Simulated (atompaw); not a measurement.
# Pseudopotential generation for S: PAW (atompaw), LDA (PW92)

Aim: build the potential from the settings below, then test how well it stands in for the atom: scattering, ghost states and the plane-wave cutoff that it needs.

Method: atompaw 4.2.0.5, LDA (PW92), scalar-relativistic.

## 1. The design

The settings as typed:

| Quantity | Value |
| --- | --- |
| element | sulfur (S, Z = 16) |
| type | PAW |
| frozen core | [Ne] |
| valence charge | 6 |
| reference configuration | 3s2 3p4 |
| partial waves | 3s (bound): rc 1.50 bohr; 3s channel at 3.8 Ry: rc 1.15 bohr; 3p (bound): rc 1.50 bohr; 3p channel at 1.9 Ry: rc 1.50 bohr; 3d channel at -0.05 Ry: rc 1.10 bohr |
| local potential | ultrasoft scheme with l = 3 at 1 Ry, radius 1.40 bohr |
| core correction | smooth core density matched at 1.20 bohr |
| augmentation charge | besselshape compensation charge, radius 0.78 bohr; PAW radius 1.50 bohr; waves and projectors: custom polynom2 7 10 vanderbiltortho |

An earlier all-electron run gives the scale for the radii.

All-electron outer shells of the reference configuration (LDA (PW92), scalar-relativistic, ld1.x):

```tsv
shell	level (eV)	outermost node (bohr)	outermost maximum (bohr)
2s	-210.79	0.13	0.39
2p	-156.51	–	0.33
3s	-17.28	0.60	1.40
3p	-7.11	0.58	1.59
```

## 2. Generating the potential

S.input reads:

```
S 16
LDA-PW scalarrelativistic loggrid 1500 logderivrange -3 5 201
3 3 0 0 0 0
3 1 4
0 0 0
c
c
v
c
v
2
1.50 0.78 1.40 1.20
y
3.8
n
y
1.9
n
y
-0.05
n
custom polynom2 7 10 vanderbiltortho besselshape
3 1 ultrasoft
1.50
1.15
1.50
1.50
1.10
PWSCFOUT
UPFDX 0.0125d0 UPFXMIN -7.d0 UPFZMESH 16.d0
END
```

On the command line:

```
$ atompaw < S.input > S.log
```

Output in the file S (summary file):

```text
 Completed calculations for S (AE)

 Exchange-correlation type: LDA, Perdew-Wang correlation

 Radial integration grid is logarithmic 
 r0 =   4.9965115E-04 h =   7.9944185E-03   n =      1500 rmax =   8.0000000E+01

 Scalar relativistic calculation

 AEatom converged in  28 iterations
   nz     =  16.00
   delta  =       8.277173180297E-18

 All Electron Orbital energies:         
  n  l      occupancy      energy
  1  0      2.0000000E+00 -1.7619037E+02
  2  0      2.0000000E+00 -1.5492851E+01
  3  0      2.0000000E+00 -1.2701270E+00
  2  1      6.0000000E+00 -1.1503373E+01
  3  1      4.0000000E+00 -5.2234899E-01

 Total energy
   Total                    :     -795.66408283980195

 ---
 Completed calculations for S (SC)

 Exchange-correlation type: LDA, Perdew-Wang correlation

 Radial integration grid is logarithmic 
 r0 =   4.9965115E-04 h =   7.9944185E-03   n =      1500 rmax =   8.0000000E+01

 Scalar relativistic calculation

 SCatom converged in   3 iterations
   nz     =  16.00
   delta  =       2.093725035673E-17

 Valence Electron Orbital energies:         
  n  l      occupancy      energy
   3  0      2.0000000E+00 -1.2701270E+00
   3  1      4.0000000E+00 -5.2234899E-01

 Total energy
   Total                    :     -795.66408283971555
   Valence                  :      -63.47237359767554

 PAW parameters: 
       lmax =            2
         rc =    1.5045214282616985     
        irc =         1003
   rc_shape =   0.78084775206873247     
    rc_vloc =    1.4000393147673784     
    rc_core =    1.2026744961957976     
   Vloc: Non norm-conserving form with l= 3;e=   1.0000E+00
   Projector type: improved polynomial pseudization + Vanderbilt ortho.
   Bessel compensation charge shape zeroed at   7.8085E-01

 Number of basis functions     5
 No.   n  nodes  l      Energy         Cp coeff         Occ
  1    3    2    0   -0.1270127E+01  0.8325035E+01  0.2000000E+01
  2  999    3    0    0.3800000E+01  0.3047745E-01  0.0000000E+00
  3    3    1    1   -0.5223490E+00  0.1398950E+03  0.4000000E+01
  4  999    2    1    0.1900000E+01  0.1945365E+02  0.0000000E+00
  5  999    0    2   -0.5000000E-01 -0.6435073E+01  0.0000000E+00

 Eigenvalues of overlap operator (in the basis of projectors):
    1        1.09853599E-02
    2        5.59096565E-01
    3        3.44053928E+01
    4        2.45517712E+02
    5        1.73863243E+03

 Orbital leakage outside PAW augmentation regions
   orb  is_core?  %out_of_sphere
   1 0    T           0.00
   2 0    T           0.06
   3 0    F          56.76
   2 1    T           0.10
   3 1    F          71.18

 Summary of PAW energies
   Total valence energy     :    -63.47237261718969
   Smooth energy            :     78.78874752009496
   One center               :   -142.26112013728465
   Smooth kinetic           :      7.40403878647386
   Vloc energy              :      1.41551849568907
   Smooth exch-corr         :     -5.38439103996773
   One-center xc            :    -43.03808988231921

  Detected negative values for pseudo core + nhat
    which may cause trouble 
  Please try reducing rc_core and or adjusting compensation charge shape
```

Wall time 1.9 s (1 thread of Intel Xeon Platinum 8259CL at 2.50GHz, shared host).

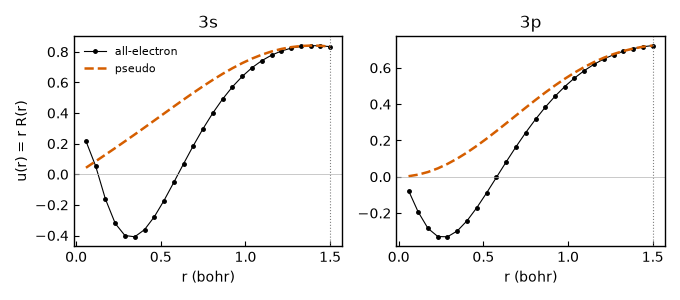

Bound waves of the atom and their pseudo partners (3s, 3p), with the matching radii dotted. The curves join 26 sampled radii.

## 3. Logarithmic derivatives

Taken from the files of the generation run. The phase is arctan(r·u′/u) with u = r·R, unwrapped, with energies in Ry. A pole is an energy at which the radial function vanishes at the test radius. The pseudo phase is shifted by a multiple of π to meet the all-electron one at the reference energy. Levels narrower than the energy grid can be missing from the poles. The last column is the largest difference on the grid between −1 and +1 Ry.

| channel | radius (bohr) | reference (Ry) | poles AE | poles PS | window around the reference with phases within 0.05 rad (Ry) | largest difference near zero (rad) |
| --- | --- | --- | --- | --- | --- | --- |
| s | 1.50 | -1.27 | 4.36 | 4.36 | the whole range | 0.000 |
| p | 1.50 | -0.52 | none | none | the whole range | 0.000 |
| d | 1.50 | -0.05 | none | none | below 4.8 | 0.007 |

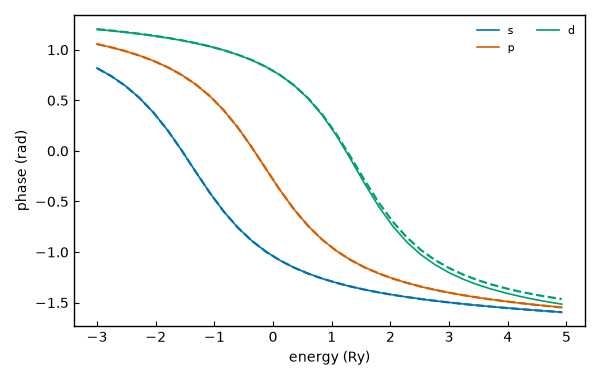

Phases by channel: all-electron solid, pseudo dashed.

## 4. Cutoff and ghost test in a Bessel basis

This step uses the generator's waves and projectors in a separate script. Basis: spherical Bessel functions vanishing at 20 bohr, q² up to the cutoff; potential fixed at the reference.

All-electron valence levels (Ry): 3s -1.2701, 3p -0.5223. The lowest levels of each channel (Ry) by cutoff; the last column sums, over occupied levels, occupation times the distance from the level at 400 Ry. A positive value at high cutoff is not a bound level.

```
cutoff (Ry)     s #1     p #1    d #1    f #1  Σ f·Δε (mRy)
          8  -1.2462  -0.4959  0.0715  0.1175         153.8
         10  -1.2535  -0.5120  0.0714  0.1175          74.5
         12  -1.2606  -0.5190  0.0714  0.1175          32.7
         15  -1.2656  -0.5219  0.0713  0.1175          10.8
         18  -1.2691  -0.5223  0.0712  0.1175           2.3
         21  -1.2699  -0.5223  0.0712  0.1175           0.6
         25  -1.2701  -0.5223  0.0712  0.1175           0.2
         30  -1.2701  -0.5223  0.0712  0.1175           0.1
        400  -1.2701  -0.5223  0.0712  0.1175           0.0
```

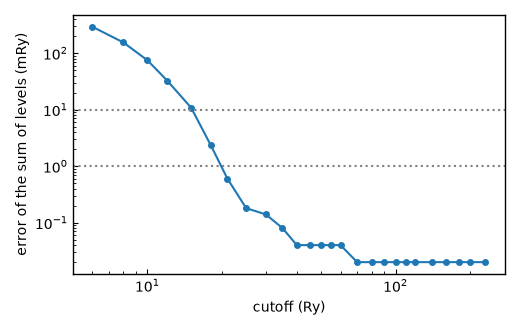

Occupation-weighted error of the valence levels against the cutoff; the dotted lines mark 10 and 1 mRy.

The sum stays within 10 mRy from 18 Ry and within 1 mRy from 21 Ry. The sum leaves out empty levels, which can need more. Ghost test: no level below the all-electron spectrum of its channel (s, p, d, f tested).

## 5. Results

```
                                                quantity             value
               cutoffs for 10 and 1 mRy, occupied levels   18 Ry and 21 Ry
                                            bound ghosts        none found
largest phase difference near zero energy, channels read         0.007 rad
         lowest eigenvalue of the overlap (Bessel basis)         0.659 (p)
        share of valence orbitals outside the PAW sphere  3s 57 %, 3p 71 %
                                                UPF file       not written
```

**Reading.** It counts as soft on the atom at that tolerance, with 18 Ry needed at the looser tolerance. The slowest occupied level is 3s: taken alone it needs 21 Ry to come within 1 mRy, against 15 Ry for 3p. No bound ghost shows below the valence levels. Near zero energy the phases of the channels with partial waves agree within 0.007 rad. The pseudo core plus compensation charge is negative at some radii, so no UPF file was written.
